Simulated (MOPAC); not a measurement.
**Geometry relaxation, with input and output: AlNH4SO (charge +1) (part 1 of 2)**

- system: AlNH4SO, charge +1, multiplicity 2
- method: MNDOD, unrestricted (MOPAC 23.2.5)

The geometry was optimised with MNDOD.

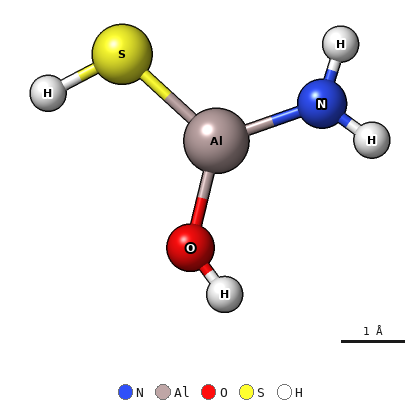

Fig. 1: The input geometry (ball-and-stick view, seen on its broad side). Sticks mark near contacts. Bond lengths as drawn: Al–N 1.80 Å, Al–O 1.77 Å, Al–S 2.08 Å, H–N 1.00 Å, H–O 0.94 Å and H–S 1.34 Å.

**Results in brief**

```csv
quantity,value
outcome,converged
total energy,−30.064910 hartree
dispersion energy,0.000000 hartree
heat of formation,90.78 kcal/mol
basis functions,30
largest force,0.001 eV/Å
⟨S²⟩,0.762
hardware,"1 thread of Intel Xeon @ 2.50GHz (Skylake/Cascade Lake), 64 GiB of memory available, shared host"
wall time,1.3 s
peak memory,0.07 GiB
```

MOPAC's energies along a path are heats of formation.

**Input file (alh4nos.mop)**
```
MNDOD GNORM=0.05 CYCLES=300 CHARGE=1 DISP UHF AUX(PRECISION=9) THREADS=1
job AlH4NOS

N -0.511569 1 1.485397 1 0.144553 1
Al -0.026793 1 -0.239630 1 -0.034578 1
O 1.667818 1 -0.745398 1 -0.073330 1
S -1.521816 1 -1.677389 1 -0.200692 1
H 0.129343 1 2.251849 1 0.231543 1
H -1.451526 1 1.833106 1 0.173881 1
H 2.457772 1 -0.237810 1 -0.011548 1
H -0.973718 1 -2.896388 1 -0.327604 1
```

Launch command:
```bash
mopac alh4nos.mop
```

**The program's output**
```
MOPAC v23.2.5
MNDOD CALCULATION RESULTS

 *  MNDOD      - The MNDOD Hamiltonian to be used
 *  UHF        - UNRESTRICTED HARTREE-FOCK CALCULATION
 *
 *
 *
 *                 CHARGE ON SYSTEM = +1
 *
 *
 *
 *  THREADS=1  - MULTI-THREADING NOT USED
 *  CYCLES=    - DO A MAXIMUM OF 300 STEPS
 *  GNORM      - EXIT WHEN GRADIENT NORM DROPS BELOW 0.050
 *  AUX        - OUTPUT AUXILIARY INFORMATION
 *  DISP       - PRINT DISPERSION AND HYDROGEN BOND ENERGIES
MNDOD GNORM=0.05 CYCLES=300 CHARGE=1 DISP UHF AUX(PRECISION=9) THREADS=1
 job AlH4NOS

   ATOM   CHEMICAL          X               Y               Z
  NUMBER   SYMBOL      (ANGSTROMS)     (ANGSTROMS)     (ANGSTROMS)

     1       N         -0.51156900  *   1.48539700  *   0.14455300  *
     2      Al         -0.02679300  *  -0.23963000  *  -0.03457800  *
     3       O          1.66781800  *  -0.74539800  *  -0.07333000  *
     4       S         -1.52181600  *  -1.67738900  *  -0.20069200  *
     5       H          0.12934300  *   2.25184900  *   0.23154300  *
     6       H         -1.45152600  *   1.83310600  *   0.17388100  *
     7       H          2.45777200  *  -0.23781000  *  -0.01154800  *
     8       H         -0.97371800  *  -2.89638800  *  -0.32760400  *

          CARTESIAN COORDINATES

    NO.       ATOM           X           Y           Z

     1         N         -0.5116      1.4854      0.1446
     2        Al         -0.0268     -0.2396     -0.0346
     3         O          1.6678     -0.7454     -0.0733
     4         S         -1.5218     -1.6774     -0.2007
     5         H          0.1293      2.2518      0.2315
     6         H         -1.4515      1.8331      0.1739
     7         H          2.4578     -0.2378     -0.0115
     8         H         -0.9737     -2.8964     -0.3276

           Empirical Formula: H4 N O Al S  =     8 atoms

      MOLECULAR POINT GROUP   :   Cs

          UHF CALCULATION, NO. OF ALPHA ELECTRONS =   12
                           NO. OF BETA  ELECTRONS =   11

          Geometry optimization using EF

          DIAGONAL MATRIX USED AS START HESSIAN
```

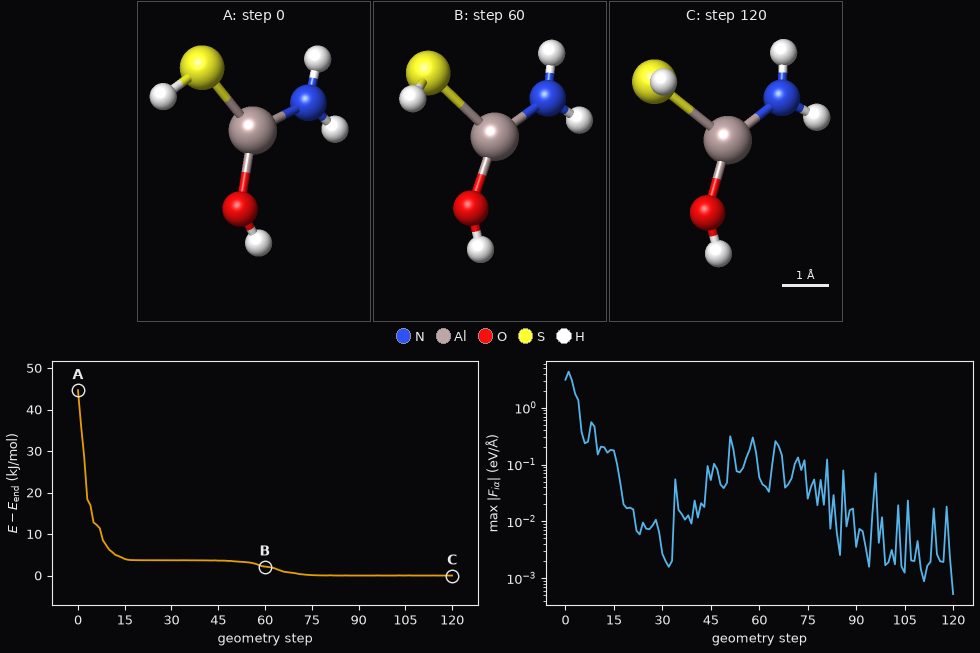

Fig. 2: Frames of the relaxation (ball-and-stick view, seen at a tilt) above the curves, on which the letters mark them (steps are counted from 0).

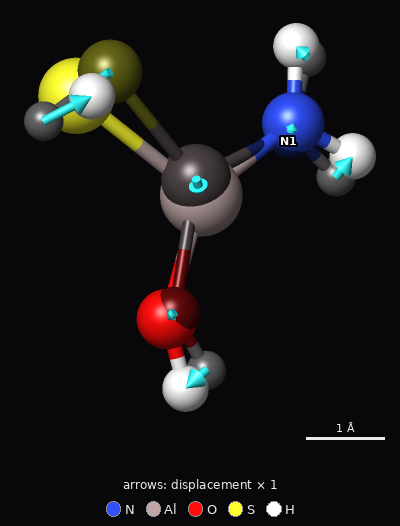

Fig. 3: Start (faint) and end (solid) with the displacements as teal arrows, at true length (ball-and-stick view, seen at a tilt). The two geometries are laid on each other by the best rigid fit. After 120 geometry steps the energy has fallen by 44.7 kJ/mol. Largest force component: 3.1 eV/Å at the start, 0.00052 eV/Å at the end. H8 moves most after the best rigid fit: 0.72 Å. Largest moves by element: H 0.72 Å, S 0.63 Å, Al 0.31 Å, O 0.14 Å, N 0.12 Å. Among the contacts that change: Al2–S4 2.081 → 2.280 Å, Al2–O3 1.769 → 1.715 Å, N1–Al2 1.801 → 1.759 Å, N1–H5 1.003 → 1.011 Å. Among the angles that change: N1–Al2–O3 122.3° → 142.7°, O3–Al2–S4 119.3° → 103.8°, Al2–O3–H7 130.4° → 141.6°. (Atoms are counted from 1 in the order of the input.)

```
 CYCLE:     1 TIME:   0.113 TIME LEFT:  2.00D  GRAD.:   117.743 HEAT:  101.4600
 CYCLE:     2 TIME:   0.016 TIME LEFT:  2.00D  GRAD.:   142.217 HEAT:  99.40985
 CYCLE:     3 TIME:   0.008 TIME LEFT:  2.00D  GRAD.:   114.319 HEAT:  97.60584
 CYCLE:     4 TIME:   0.004 TIME LEFT:  2.00D  GRAD.:    73.837 HEAT:  95.16812
 CYCLE:     5 TIME:   0.008 TIME LEFT:  2.00D  GRAD.:    60.257 HEAT:  94.83195
 CYCLE:     6 TIME:   0.008 TIME LEFT:  2.00D  GRAD.:    15.736 HEAT:  93.84160
 CYCLE:     7 TIME:   0.008 TIME LEFT:  2.00D  GRAD.:    14.464 HEAT:  93.70081
 CYCLE:     8 TIME:   0.004 TIME LEFT:  2.00D  GRAD.:    12.017 HEAT:  93.50617
 CYCLE:     9 TIME:   0.004 TIME LEFT:  2.00D  GRAD.:    20.824 HEAT:  92.81516
 CYCLE:    10 TIME:   0.008 TIME LEFT:  2.00D  GRAD.:    16.940 HEAT:  92.54470
[... 101 lines of further cycles ...]
 CYCLE:   112 TIME:   0.008 TIME LEFT:  2.00D  GRAD.:     0.054 HEAT:  90.78219
 CYCLE:   113 TIME:   0.008 TIME LEFT:  2.00D  GRAD.:     0.083 HEAT:  90.78218
 CYCLE:   114 TIME:   0.004 TIME LEFT:  2.00D  GRAD.:     0.090 HEAT:  90.78217
 CYCLE:   115 TIME:   0.027 TIME LEFT:  2.00D  GRAD.:     1.099 HEAT:  90.78621
 CYCLE:   116 TIME:   0.008 TIME LEFT:  2.00D  GRAD.:     0.107 HEAT:  90.78214
 CYCLE:   117 TIME:   0.016 TIME LEFT:  2.00D  GRAD.:     0.107 HEAT:  90.78221
 CYCLE:   118 TIME:   0.004 TIME LEFT:  2.00D  GRAD.:     0.104 HEAT:  90.78214
 CYCLE:   119 TIME:   0.016 TIME LEFT:  2.00D  GRAD.:     0.937 HEAT:  90.78433
 CYCLE:   120 TIME:   0.008 TIME LEFT:  2.00D  GRAD.:     0.106 HEAT:  90.78207
 CYCLE:   121 TIME:   0.008 TIME LEFT:  2.00D  GRAD.:     0.029 HEAT:  90.78207

     GRADIENT =  0.02940 IS LESS THAN CUTOFF =  0.05000

 -------------------------------------------------------------------------------
 MNDOD GNORM=0.05 CYCLES=300 CHARGE=1 DISP UHF AUX(PRECISION=9) THREADS=1
 job AlH4NOS

     GEOMETRY OPTIMISED USING EIGENVECTOR FOLLOWING (EF).
     SCF FIELD WAS ACHIEVED

                              MNDOD CALCULATION

          FINAL HEAT OF FORMATION =         90.78206 KCAL/MOL =     379.83216 KJ/MOL

          TOTAL ENERGY            =     -18866.38613 KCAL/MOL = ELECTRONIC ENERGY + CORE-CORE REPULSION
          ENERGY OF ATOMS         =      18957.16820 KCAL/MOL
                              SUM =         90.78206 KCAL/MOL
          DISPERSION ENERGY       =          0.00000 KCAL/MOL
                              SUM =         90.78206 KCAL/MOL = FINAL HEAT OF FORMATION

          TOTAL ENERGY            =       -818.10789 EV
          ELECTRONIC ENERGY       =      -2038.09638 EV
          CORE-CORE REPULSION     =       1219.98849 EV
          COSMO AREA              =        121.76 SQUARE ANGSTROMS
          COSMO VOLUME            =        109.28 CUBIC ANGSTROMS

          GRADIENT NORM           =          0.02940          =       0.01039 PER ATOM
          IONIZATION POTENTIAL    =         15.615626 EV
          ALPHA SOMO LUMO (EV)    =        -15.650 -4.799
          BETA  SOMO LUMO (EV)    =        -15.616 -8.444
          NO. OF ALPHA ELECTRONS  =         12
          NO. OF BETA  ELECTRONS  =         11
          MOLECULAR WEIGHT        =         93.0792         POINT GROUP:  C1

          MOLECULAR DIMENSIONS (Angstroms)

            Atom       Atom       Distance
            H     8    H     5     5.05894
            H     7    H     6     4.67586
            S     4    H     5     1.04794

          SCF CALCULATIONS        =        147

          WALL-CLOCK TIME         =      1.094 SECONDS
          COMPUTATION TIME        =      0.948 SECONDS

   ATOM   CHEMICAL          X               Y               Z
  NUMBER   SYMBOL      (ANGSTROMS)     (ANGSTROMS)     (ANGSTROMS)

     1       N         -0.63772808  *   1.49977573  *   0.22882424  *
     2      Al          0.10715750  *  -0.07246019  *  -0.03088607  *
     3       O          1.62679389  *  -0.85874120  *  -0.15370662  *
     4       S         -1.40103264  *  -1.74307914  *  -0.39594072  *
     5       H         -0.10272811  *   2.34308114  *   0.38786463  *
     6       H         -1.61830063  *   1.72731209  *   0.23513663  *
     7       H          2.55327312  *  -0.68132270  *  -0.15318287  *
     8       H         -1.41088709  *  -2.53477713  *   0.68462591  *

                             CARTESIAN COORDINATES

   1    N       -0.637728083     1.499775730     0.228824245
   2   Al        0.107157503    -0.072460195    -0.030886065
   3    O        1.626793891    -0.858741202    -0.153706619
   4    S       -1.401032644    -1.743079141    -0.395940721
   5    H       -0.102728106     2.343081145     0.387864633
   6    H       -1.618300626     1.727312091     0.235136627
   7    H        2.553273115    -0.681322699    -0.153182871
   8    H       -1.410887089    -2.534777130     0.684625910

           Empirical Formula: H4 N O Al S  =     8 atoms

      MOLECULAR POINT GROUP   :   C1

          ALPHA EIGENVALUES
 -44.52758 -37.22959 -27.46415 -23.51666 -21.96114 -20.96812 -19.95683 -17.85498
 -17.76866 -16.97455 -16.67633 -15.64974  -4.79948  -4.32806  -3.40090  -2.70767
  -1.36619   1.25967   1.81989   2.50777   8.17224   8.42107   9.97353  10.07666
  11.12348  13.38514  13.45640  13.52814  13.95072  14.28394

           BETA EIGENVALUES
 -44.50290 -37.22138 -25.87631 -23.44687 -21.91457 -20.78705 -19.50210 -17.77772
 -17.67115 -15.98126 -15.61563  -8.44419  -4.35279  -4.21898  -3.17830  -2.69886
  -1.30195   1.26287   1.82574   2.52087   8.16367   8.43869  10.02319  10.16264
  11.23890  14.15158  14.42563  14.80914  14.83984  15.14657

              NET ATOMIC CHARGES AND DIPOLE CONTRIBUTIONS

  ATOM NO.   TYPE          CHARGE      No. of ELECS.   s-Pop       p-Pop       d-Pop
    1          N          -0.475836        5.4758     1.48740     3.98843
    2         Al           0.576658        2.4233     0.65719     1.37154     0.39461
    3          O          -0.436751        6.4368     1.70808     4.72867
    4          S           0.633608        5.3664     1.71173     3.62814     0.02653
    5          H           0.205438        0.7946     0.79456
    6          H           0.193982        0.8060     0.80602
    7          H           0.288895        0.7111     0.71111
    8          H           0.014006        0.9860     0.98599
 DIPOLE           X         Y         Z       TOTAL
 POINT-CHG.    -2.767    -1.761    -0.456     3.311
 HYBRID         0.913     0.751     1.023     1.563
 SUM           -1.853    -1.010     0.566     2.185

          ATOMIC ORBITAL ELECTRON POPULATIONS

     Atom    s        px        py        pz      x^2-y^2     xz        z^2       yz        xy
    1  N   1.48740   1.09411   1.17980   1.71452
    2 Al   0.65719   0.48890   0.51290   0.36974   0.09311   0.07271   0.03486   0.07452   0.11940
    3  O   1.70808   1.20798   1.72560   1.79510
    4  S   1.71173   1.21554   1.15377   1.25883   0.00456   0.00187   0.00616   0.00841   0.00553
    5  H   0.79456
    6  H   0.80602
    7  H   0.71111
    8  H   0.98599

                    (SZ)    =    0.500000
                    (S**2)  =    0.762065

          ATOMIC ORBITAL SPIN POPULATIONS

    Atom   Total    s     px     py     pz   x^2-y^2  xz     z^2    yz     xy
         Atomic
    1  N  0.0025  0.000  0.000  0.002  0.000
    2 Al -0.0304 -0.011 -0.009 -0.013 -0.002  0.009 -0.001 -0.000  0.001 -0.004
    3  O  0.0076  0.001  0.003  0.002  0.002
    4  S  1.0472  0.060  0.564  0.304  0.119  0.000  0.000  0.000  0.000 -0.001
    5  H  0.0015  0.001
    6  H -0.0001 -0.000
    7  H  0.0022  0.002
    8  H -0.0305 -0.031

 *                    *
 * JOB ENDED NORMALLY *
 *                    *

 TOTAL JOB TIME:             1.10 SECONDS

 == MOPAC DONE ==
```

**Trajectory as extended XYZ (Å, eV, eV/Å), 26 of the 121 frames kept, from step=0 to step=120**
```
8
Properties=species:S:1:pos:R:3:forces:R:3 step=0 energy=4.39972
N    -0.5116    1.4854    0.1446   -0.5521  -1.0235  -0.1130
Al   -0.0268   -0.2396   -0.0346    3.1156   2.6920   0.3138
O     1.6678   -0.7454   -0.0733   -1.1486  -0.2530  -0.0371
S    -1.5218   -1.6774   -0.2007   -1.8039  -1.6707  -0.1936
H     0.1293    2.2518    0.2315    0.2480   0.0975   0.0122
H    -1.4515    1.8331    0.1739   -0.1146   0.1411   0.0137
H     2.4578   -0.2378   -0.0115    0.2656   0.0771   0.0106
H    -0.9737   -2.8964   -0.3276   -0.0099  -0.0605  -0.0066
8
Properties=species:S:1:pos:R:3:forces:R:3 step=5 energy=4.06936
N    -0.5339    1.5002    0.1453   -0.0259  -0.0555  -0.0081
Al    0.0467   -0.1462   -0.0169    0.1210  -0.1106  -0.0261
O     1.6621   -0.7733   -0.0753   -0.1125   0.0224  -0.0010
S    -1.5705   -1.7445   -0.2114    0.0095   0.3740   0.0463
H     0.1272    2.2607    0.2263   -0.0914   0.1721   0.0205
H    -1.4698    1.8511    0.1736   -0.2014   0.1217   0.0146
H     2.4743   -0.2854   -0.0274    0.1652  -0.2424  -0.0174
H    -0.9699   -2.9248   -0.3320    0.1355  -0.2819  -0.0288
8
Properties=species:S:1:pos:R:3:forces:R:3 step=10 energy=4.00152
N    -0.5904    1.5273    0.1478    0.1226  -0.0615   0.0025
Al    0.0746   -0.0989   -0.0168   -0.0385   0.0444  -0.0004
O     1.6369   -0.8155   -0.0772   -0.0122  -0.0844  -0.0216
S    -1.5271   -1.7364   -0.2091    0.0712   0.1364   0.0172
H     0.0362    2.3173    0.2432   -0.0481   0.0451   0.0009
H    -1.5370    1.8634    0.1733   -0.0579  -0.1506  -0.0177
H     2.5461   -0.5567   -0.0596   -0.0916  -0.0319   0.0068
H    -0.9609   -2.9455   -0.3317    0.0544   0.1025   0.0122
8
Properties=species:S:1:pos:R:3:forces:R:3 step=14 energy=3.98196
N    -0.6172    1.5246    0.1513    0.0081   0.0199  -0.0089
Al    0.0939   -0.0725   -0.0151    0.1351  -0.0554  -0.0114
O     1.6154   -0.8568   -0.0901   -0.1076  -0.1388  -0.0051
S    -1.4922   -1.7013   -0.2052   -0.1818   0.0452   0.0002
H    -0.0510    2.3572    0.2535   -0.0805   0.0157   0.0028
H    -1.5916    1.7763    0.1512    0.0019   0.0312   0.0138
H     2.5425   -0.7069   -0.0551    0.1314   0.0837   0.0067
H    -0.9270   -2.9081   -0.3172    0.0934  -0.0015   0.0019
```
